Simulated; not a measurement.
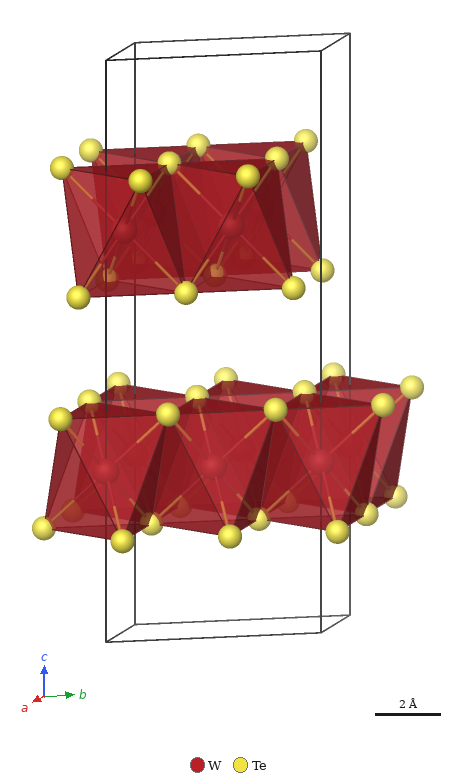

The structure as given in the input (polyhedral view of the 1 × 2 repeat of the cell, with the vacuum cut short, seen slightly off an axis; polyhedra are completed across the faces of the cell). An atom can appear more than once, as a periodic image.

## Single-point calculation of WTe2

WTe2 (slab, 6 atoms in the cell), computed with DFT, PBE, dispersion d3bjatm, plane waves, PAW, PAW set soft_1, no spin polarisation.

The input:
```yaml
crystal:
  lattice:
    - [3.4540060681, 0.0, 0.0]
    - [-1.727003034, 2.9912569998, 0.0]
    - [0.0, 0.0, 25.0177445173]
  atoms:
    - { symbol: W, position: [0.0, 0.0, 0.2548704418] }
    - { symbol: Te, position: [0.3333333333, 0.6666666667, 0.3299337607] }
    - { symbol: Te, position: [0.6666666667, 0.3333333333, 0.1798723301] }
    - { symbol: W, position: [1.0, 1.1666666667, 0.5570373525] }
    - { symbol: Te, position: [0.6666666667, 0.5, 0.6320320233] }
    - { symbol: Te, position: [0.3333333333, 0.8333333333, 0.481971714] }
basis:
  ecutrho_ratio: 4
kpoints:
  mp_grid: { grid: [18, 18, 1] }
hamiltonian:
  xc: pbe
  pseudopotentials: { kind: paw, paw: { folder: soft_1 } }
  dispersion: d3bjatm
scf:
  occupations: { method: gaussian, width: 0.1 }
output:
  forces: true
  eigenvalues: true
efield:
  axis: 3
  dipole_correction: true
  ramp_width: 0.04
```

Hardware: 2 threads of Arm Neoverse V1, 24 GiB of memory available, shared host.

Launch command:
```bash
dft run input.yaml --threads 2 --pin off --max-ram 6144MiB --backend cpu --events-out ev --progress --plain --runs-dir out
```

The program's output:
```
Engine: dft, aarch64-unknown-linux-gnu
Pseudopotentials: kind: paw
Pseudopotential: W, paw, valence charge 14, recommended cutoff 420 eV (normal), [file]
Pseudopotential: Te, paw, valence charge 16, recommended cutoff 420 eV (normal), [file]
Functional definition: PBE
  parameter kappa = 0.804
  parameter beta = 0.06672455060314922
  exchange = pbe_x(kappa = kappa, mu = beta*pi^2/3)
  correlation = pbe_c(beta = beta)
Crystal: 6 atoms, lattice volume = 258.479 Å³
Basis set: ecut = 420 eV, 5003 PW (Γ), exchange–correlation on 48×48×360 points (8 copies of the dense FFT grid, shifted against one another)
Bands: 56, of which v1, the nominal top of the filled ones, is band 46 counted from 1 (45 counted from 0)
Symmetry: 1 space group operations
k-points: 164 of 324 (time reversal used)
Non-local potential: W, projectors of the file, l = 0: 3, l = 1: 2, l = 2: 2, l = 3: 1
Non-local potential: Te, projectors of the file, l = 0: 2, l = 1: 2, l = 2: 2, l = 3: 1
PAW form: soft (Blöchl's): semilocal exchange-correlation on the pseudo side does not see the compensation charge
PAW one-centre angular grid: W, 590 points (default); XC on 64 Gauss nodes
PAW one-centre angular grid: Te, 590 points (default); XC on 64 Gauss nodes
Initial density: superposition of atomic densities (neutral atoms: chi_scale 0, normalization atom)
Initial wavefunctions: pseudopotential atomic-orbital guess
Functional: x = pbe(κ = 0.804, μ = 0.2195149727645171), c = pbe(β = 0.06672455060314922)
SCF iter   1: F=—  HF=-48694.714203 eV  |F-HF|=—  |Δ(HF+E_count)|=         —  Δρ=2.21e-2  dr2=5.59e0  ethr=3.10e-3  p=0.000 e·Å  D=5.91e-9 V/Å  ΔV_dip=-0.00 eV  dr2_dipole=1.61e-7  V_vac-E_F(+/−)=5.35/5.35 eV  ⟨swp⟩=10.4  Hψ=41640  notcnv=0
efield: sawtooth ramp at fractional position 0.8860 (placed from the atoms, in the widest stretch of the axis that holds none; the zero of the levels goes with the place), width 0.0400; the density the first Hamiltonian is built on has a dipole p = 0.000 e·Å; the dipole correction subtracts the counter field D = 5.91e-9 V/Å, which shifts the + side's vacuum level by -0.00 eV against the − side's; the planar-averaged density in the ramp window peaks in size at 2.0e-7 e/Å³
preconditioner: auto → LDOS  [metal: Δε(μ)=0.067 eV  Ē_g=7.664 eV  σ=0.100 eV  W_gap=0.35  n_scr=60 (ndim 8)  ℏωp=13.9 eV  f_vac=0.404  D(μ)=1.75/eV (n_scr^D=8)  β→1.0]
SCF iter   2: F=—  HF=-48694.982483 eV  |F-HF|=—  |Δ(HF+E_count)|=   2.68e-1  Δρ=2.35e-2  dr2=9.04e0  ethr=3.10e-3  p=-0.000 e·Å  D=-3.08e-4 V/Å  ΔV_dip=0.01 eV  dr2_dipole=2.95e-7  V_vac-E_F(+/−)=2.71/2.70 eV  ⟨swp⟩=3.8  Hψ=20549  notcnv=0  defer=613
SCF iter   3: F=—  HF=-48693.846826 eV  |F-HF|=—  |Δ(HF+E_count)|=    1.14e0  Δρ=3.42e-3  dr2=9.22e-2  ethr=3.10e-3  p=0.000 e·Å  D=6.29e-5 V/Å  ΔV_dip=-0.00 eV  dr2_dipole=8.35e-7  V_vac-E_F(+/−)=4.19/4.20 eV  ⟨swp⟩=4.6  Hψ=18470  notcnv=0  defer=622
SCF iter   4: F=—  HF=-48693.835743 eV  |F-HF|=—  |Δ(HF+E_count)|=   1.11e-2  Δρ=5.74e-4  dr2=1.99e-3  ethr=1.00e-4  p=-0.000 e·Å  D=-2.11e-5 V/Å  ΔV_dip=0.00 eV  dr2_dipole=2.19e-7  V_vac-E_F(+/−)=4.01/4.01 eV  ⟨swp⟩=2.3  Hψ=13051  notcnv=0  defer=548
SCF iter   5: F=—  HF=-48693.835678 eV  |F-HF|=—  |Δ(HF+E_count)|=   6.57e-5  Δρ=1.78e-4  dr2=5.91e-4  ethr=2.17e-6  p=0.000 e·Å  D=2.92e-5 V/Å  ΔV_dip=-0.00 eV  dr2_dipole=5.63e-8  V_vac-E_F(+/−)=3.99/3.99 eV  ⟨swp⟩=3.5  Hψ=18767  notcnv=0  defer=548
SCF iter   6: F=—  HF=-48693.835633 eV  |F-HF|=—  |Δ(HF+E_count)|=   4.52e-5  Δρ=5.22e-5  dr2=5.02e-6  ethr=6.42e-7  p=-0.000 e·Å  D=-1.51e-6 V/Å  ΔV_dip=0.00 eV  dr2_dipole=5.42e-9  V_vac-E_F(+/−)=3.99/3.99 eV  ⟨swp⟩=2.0  Hψ=9876  notcnv=0  defer=548
SCF iter   7: F=—  HF=-48693.835532 eV  |F-HF|=—  |Δ(HF+E_count)|=   1.00e-4  Δρ=1.64e-5  dr2=1.18e-6  ethr=5.45e-9  p=-0.000 e·Å  D=-2.62e-7 V/Å  ΔV_dip=0.00 eV  dr2_dipole=1.37e-9  V_vac-E_F(+/−)=3.99/3.99 eV  ⟨swp⟩=3.0  Hψ=18394  notcnv=0  defer=548
SCF iter   8: F=—  HF=-48693.835532 eV  |F-HF|=—  |Δ(HF+E_count)|=   1.69e-7  Δρ=4.92e-6  dr2=1.37e-7  ethr=1.29e-9  p=-0.000 e·Å  D=-3.02e-7 V/Å  ΔV_dip=0.00 eV  dr2_dipole=6.51e-10  V_vac-E_F(+/−)=3.99/3.99 eV  ⟨swp⟩=2.3  Hψ=14911  notcnv=0  defer=548
SCF iter   9: F=-48693.835532 eV  HF=-48693.835532 eV  |F-HF|=6.42e-9  |Δ(HF+E_count)|=   1.21e-8  Δρ=1.44e-6  dr2=5.26e-9  ethr=1.09e-10  p=-0.000 e·Å  D=-1.15e-6 V/Å  ΔV_dip=0.00 eV  dr2_dipole=2.70e-12  V_vac-E_F(+/−)=3.99/3.99 eV  ⟨swp⟩=15.5  Hψ=42832  notcnv=0
SCF 1 converged in 9 iterations: F = -48693.835532 eV  dr2 = 5.26e-9
  greatest PAW one-centre occupation: 0.999 electrons in one spin orbital (limit 2), on the W atom at site 3 (counted from 0), in its partial waves of l = 0
SCF converged after 9 iterations
Free energy (F): -48693.835532 eV
Harris-Foulkes:  -48693.835532 eV  (|F-HF|=6.42e-9)
Internal energy: -48693.827124 eV  (E = F + TS)
E sigma→0 (E₀):  -48693.831328 eV
Entropy (-TS):   -0.008408 eV (-1.401 meV/atom)
Fermi energy:    6.149014 eV
Dipole field:    D = 0.000001 V/Å  (p = 0.000001 e·Å, saw-weighted, corrected)
Work function:   Φ+ = 3.9874 eV   Φ− = 3.9874 eV
Levels:          The Fermi level and band energies are counted from a zero that moves with the ramp; work functions are not
--- Per-component energies (eV) ---
  E_band       = -1879.604513
  E_kinetic    = 1536.602789
  E_local      = -65984.794210  (includes V_loc(G=0)·N_el)
  E_nonlocal   = 215.707954
  E_hartree    = 32567.682849
  E_xc         = -1024.894470
  E_vxc        = -870.296085  (∫ρ·V_xc dr)
  E_paw        = -35843.078884  (= ΣΔE_a)
  E_vpaw       = -1912.189183  (= ΣTr[D̂ρ^β])
  E_aug_tail   = 0.000652  (compensation charges beyond the density's cutoff)
  E_efield     = 0.000000  (sawtooth field / dipole correction)
  E_vefield    = -0.000000  (∫n·V_field dr)
  E_ewald      = 19841.549428
  E_disp       = -2.603232  (pairwise vdW)
  E_smearing   = -0.008408  (= −TS)
  E_closure    = -0.000000  (closes the sum)
  Σ components = -48693.835532   (vs F -48693.835532, Δ=0.00e0)
--- Forces (eV/Å), atoms counted from 1 ---
  atom   1  W      0.00423188    -0.01242781     0.00341486
  atom   2  Te     0.02490074    -0.03962819    -0.01583087
  atom   3  Te     0.00221644    -0.00224178    -0.01246471
  atom   4  W     -0.00864681     0.00987996    -0.00469300
  atom   5  Te    -0.00083306     0.00303995     0.01329173
  atom   6  Te    -0.02186906     0.04137795     0.01628056
  max |Σ_I F_I| component: 1.44e-6 eV/Å
--- Band table (eV; the first three rows and the last of 164) ---
  k-point 0: bands = ["-68.3490", "-68.3490", "-32.5684", "-32.5684", "-32.5563", "-32.5563", "-32.5539", "-32.5539", "-31.2128", "-31.2128", "-31.2126", "-31.2126", "-31.1970", "-31.1970", "-31.1970", "-31.1970", "-31.1494", "-31.1494", "-31.1492", "-31.1490", "-31.1367", "-31.1356", "-31.1351", "-31.1339", "-31.1339", "-31.1335", "-31.1334", "-31.1331", "-7.7787", "-7.7036", "-6.8074", "-6.6846", "-0.5721", "-0.1675", "2.5135", "3.4093", "3.6242", "3.6258", "3.6295", "3.6307", "4.4840", "4.9764", "5.5274", "5.5274", "5.5285", "5.5290", "7.5371", "7.5505", "7.5912", "7.6050", "9.3826", "9.5875", "9.9249", "9.9436", "10.0069", "10.0310"]
  k-point 1: bands = ["-68.3489", "-68.3489", "-32.5689", "-32.5689", "-32.5600", "-32.5585", "-32.5565", "-32.5550", "-31.2124", "-31.2122", "-31.2120", "-31.2119", "-31.1972", "-31.1971", "-31.1964", "-31.1964", "-31.1494", "-31.1491", "-31.1488", "-31.1486", "-31.1371", "-31.1362", "-31.1347", "-31.1337", "-31.1335", "-31.1333", "-31.1331", "-31.1321", "-7.7284", "-7.6531", "-6.7745", "-6.6525", "-0.5128", "-0.1072", "2.4375", "3.1358", "3.6344", "3.6483", "3.6548", "3.8269", "4.4909", "4.9541", "5.4085", "5.4286", "5.4449", "5.4480", "7.3154", "7.4095", "7.5787", "7.6405", "9.4359", "9.5770", "9.6244", "9.7464", "9.8466", "9.9438"]
  k-point 2: bands = ["-68.3485", "-68.3485", "-32.5717", "-32.5708", "-32.5693", "-32.5682", "-32.5600", "-32.5581", "-31.2113", "-31.2112", "-31.2099", "-31.2098", "-31.1975", "-31.1975", "-31.1947", "-31.1946", "-31.1495", "-31.1492", "-31.1473", "-31.1471", "-31.1385", "-31.1378", "-31.1335", "-31.1331", "-31.1326", "-31.1323", "-31.1315", "-31.1302", "-7.5793", "-7.5032", "-6.6768", "-6.5573", "-0.3380", "0.0703", "2.2393", "2.7419", "3.6301", "3.7062", "3.7141", "3.9697", "4.4463", "4.7469", "5.0521", "5.2204", "5.2526", "5.2592", "6.9039", "7.0777", "7.6386", "7.7029", "8.8740", "9.0297", "9.6529", "9.6627", "9.7642", "9.8683"]
  k-point 163: bands = ["-68.3443", "-68.3443", "-32.6778", "-32.6758", "-32.5913", "-32.5893", "-32.5852", "-32.5851", "-31.2138", "-31.2136", "-31.1966", "-31.1963", "-31.1885", "-31.1884", "-31.1760", "-31.1757", "-31.1583", "-31.1579", "-31.1505", "-31.1500", "-31.1272", "-31.1269", "-31.1204", "-31.1194", "-31.1188", "-31.1181", "-31.1127", "-31.1114", "-5.4933", "-5.4231", "-5.0324", "-4.9471", "-0.8422", "-0.7871", "0.5007", "0.6087", "1.7412", "2.0369", "3.1397", "3.1453", "3.1682", "3.6200", "3.9421", "4.1601", "5.3221", "5.3905", "7.2879", "7.4127", "7.4128", "7.6181", "8.4726", "8.6729", "9.3492", "9.5039", "9.5092", "10.1217"]
```

Summary:

- outcome: converged
- electrons treated: 92
- free energy: −48693.8355 eV
- Fermi energy: 6.149 eV
- gap on the k-point mesh: none (metallic)
- largest force (length of the vector): 0.050 eV/Å
- wall time: 2 min (CPU time 4 min)
- peak memory: 1.6 GiB

Settings chosen away from the usual ones: basis.ecutrho_ratio set to 4; hamiltonian.dispersion set to d3bjatm (from d3bj); kpoints.mp_grid.grid set to [18, 18, 1] (from [12, 12, 1]); basis.ecutwfc removed. Spin–orbit coupling is left out, which matters for W.
